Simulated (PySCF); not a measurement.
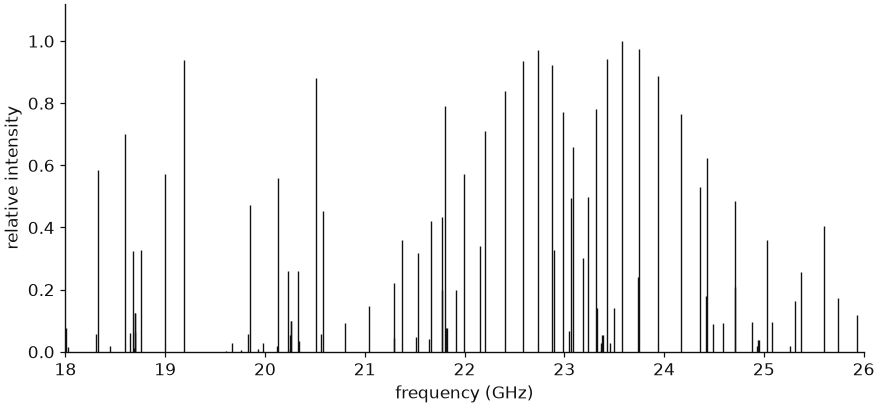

Simulated rotational absorption lines between 18 and 26 GHz at 2 K: rigid rotor with the equilibrium constants and dipole of one optimised conformer (PBE0-D3(BJ)/def2-SVP, PySCF), commonest isotopes; no centrifugal distortion, hyperfine structure, internal rotation or nuclear-spin weights; lines within 1 MHz of each other are summed.

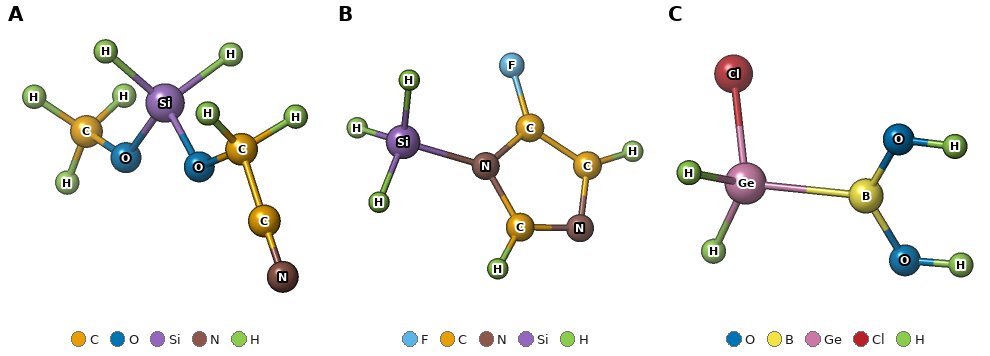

Which molecule gives this spectrum? The candidates are drawn in the second picture.

Answer. Structure A, C₃H₇NO₂Si, SMILES CO[SiH2]OCC#N. Rotational constants A, B, C = 8.495, 0.8068, 0.7505 GHz, |μa|, |μb|, |μc| = 3.90, 3.46, 0.05 D.

Known limits of this run: coarse grid, loose stop and no frequency check, small forces are noise and the end may be a saddle.

Timing: 3 timed runs behind this (PBE0-D3(BJ)/def2-SVP geometry optimisation; inputs of 9 to 14 atoms) took 63 s to 1.9 min of wall time each, on one thread of Arm Neoverse N1. The hosts were shared with other jobs.
